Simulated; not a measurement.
# C₂H₉AlBFSi: what the fields show

Input file:

```
crystal:
  periodic: [false, false, false]
  atoms:
    - { symbol: C, position_ang: [-1.2256, -1.012, 0.7537] }
    - { symbol: B, position_ang: [-0.397, -0.1014, -0.2598] }
    - { symbol: C, position_ang: [1.0086, -0.602, -0.7459] }
    - { symbol: Al, position_ang: [2.4157, -0.4978, 0.7746] }
    - { symbol: Si, position_ang: [-1.0863, 1.5885, -0.928] }
    - { symbol: F, position_ang: [-0.045, 2.8545, -0.4547] }
    - { symbol: H, position_ang: [-0.7164, -1.9026, 1.0113] }
    - { symbol: H, position_ang: [-2.2015, -1.2039, 0.2523] }
    - { symbol: H, position_ang: [-1.4625, -0.3666, 1.7078] }
    - { symbol: H, position_ang: [0.9687, -1.6451, -1.0797] }
    - { symbol: H, position_ang: [1.4101, 0.0434, -1.5293] }
    - { symbol: H, position_ang: [2.1838, -1.5564, 1.9794] }
    - { symbol: H, position_ang: [2.7578, 0.97, 1.2365] }
    - { symbol: H, position_ang: [-1.2114, 1.5616, -2.3591] }
    - { symbol: H, position_ang: [-2.421, 1.8188, -0.3298] }
basis:
  gaussian: { orbitals: def2-SVP }
hamiltonian:
  xc: pbe0
  dispersion: d4
relax:
  f_tol: 0.015
  max_steps: 40
output:
  orbitals: {}
```

Launched as:

```sh
dft run input.yaml --threads 2 --pin off --max-ram 3072MiB --backend cpu --events-out ev --progress --plain --runs-dir out
```

The fields are those of the relaxed geometry.

These are results of an electronic-structure code, RKS PBE0-D4/def2-SVP, not measurements.

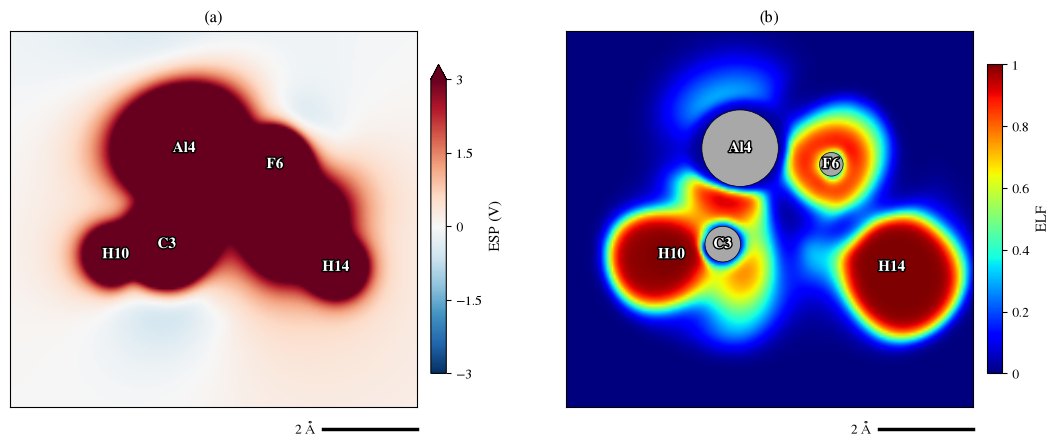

Figure 1. (a) molecular electrostatic potential; (b) electron localisation function on the plane of atoms Al4, C3 and H10. Grey discs cover the atomic cores in the ELF map.

### Describe what can be read from this map.

Atoms in the plane: C, Al, F and H. Al–F (1.97 Å): the ELF peaks at about 0.85 in the valence shell of F, 0.6 Å from its nucleus, and is about 0.25 at the midpoint. C–Al (2.07 Å): the ELF peaks at about 0.90 between the atoms (a polar covalent bond). C–H (1.10 Å): the ELF climbs to about 1 towards the hydrogen, as it does in any bond to H: an ordinary covalent bond to hydrogen. The ELF also peaks beside F6, away from the bonds: lone-pair regions. In this plane, outside the dense part of the molecule, the potential is most negative (−0.5 V) near C3.

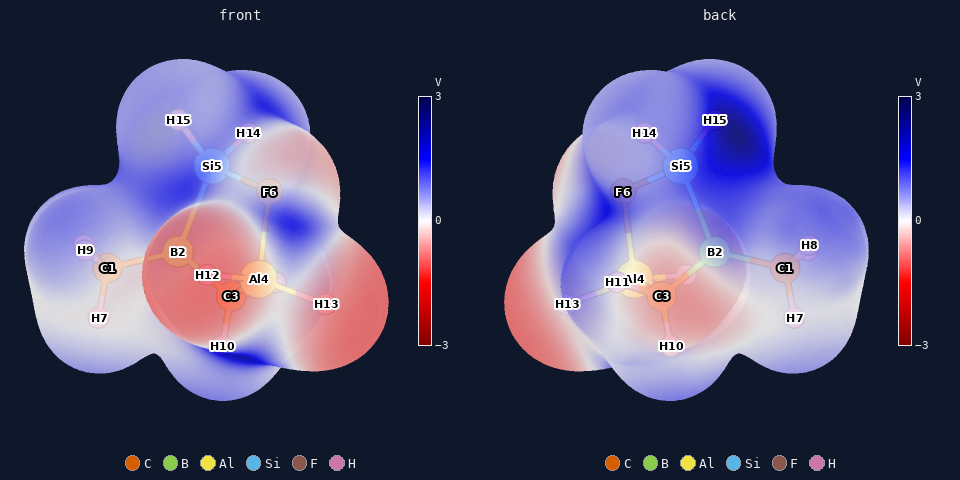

Figure 2. The molecular electrostatic potential painted on the density surface at 0.002 e/bohr³, seen from the front and from behind; the colour scale runs from red (negative) to blue (positive).

### Describe the electrostatic potential map.

The most negative region (about −0.8 V) lies over H12 and H13, the most positive (about +2.4 V) over Si5.

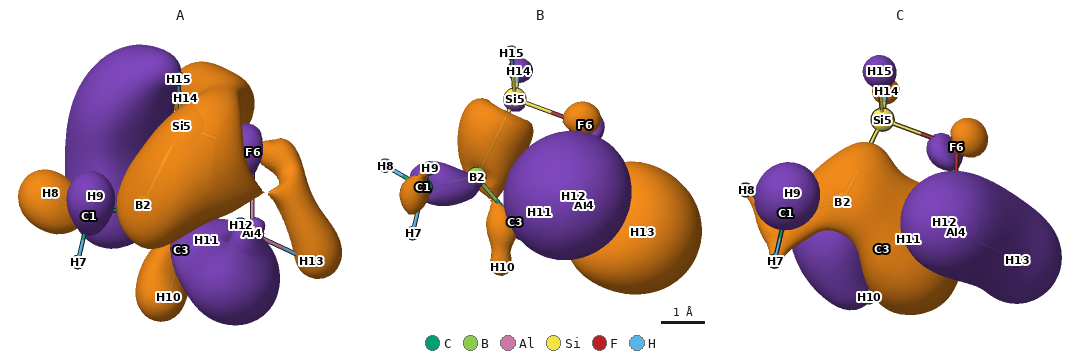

Figure 3. Three frontier orbitals at ±0.06 Å⁻³ᐟ² (orange and purple are the two phases), in no order.

### Which picture is the HOMO−1, the HOMO and the LUMO?

B is the HOMO−1 (−7.95 eV). By Hirshfeld shares it lies mainly on Al4 (about 30 %), H13 (about 30 %) and H12 (about 30 %). C is the HOMO (−7.64 eV). It lies mainly on C3 (about 40 %), Al4 (about 20 %), B2 (about 15 %) and H12 (about 10 %). A is the LUMO (−1.64 eV). It lies mainly on Si5 (about 30 %), B2 (about 25 %), Al4 (about 15 %) and C3 (about 10 %).

### What is the HOMO–LUMO gap?

6.00 eV between the orbital energies.

Timing: the PBE0-D4/def2-SVP relaxation behind this (15 atoms in its input) took 2.7 min (wall time) on 2 threads of Arm Neoverse V1, with a peak memory of 0.39 GiB. The host was shared with other jobs. The program was a development build.
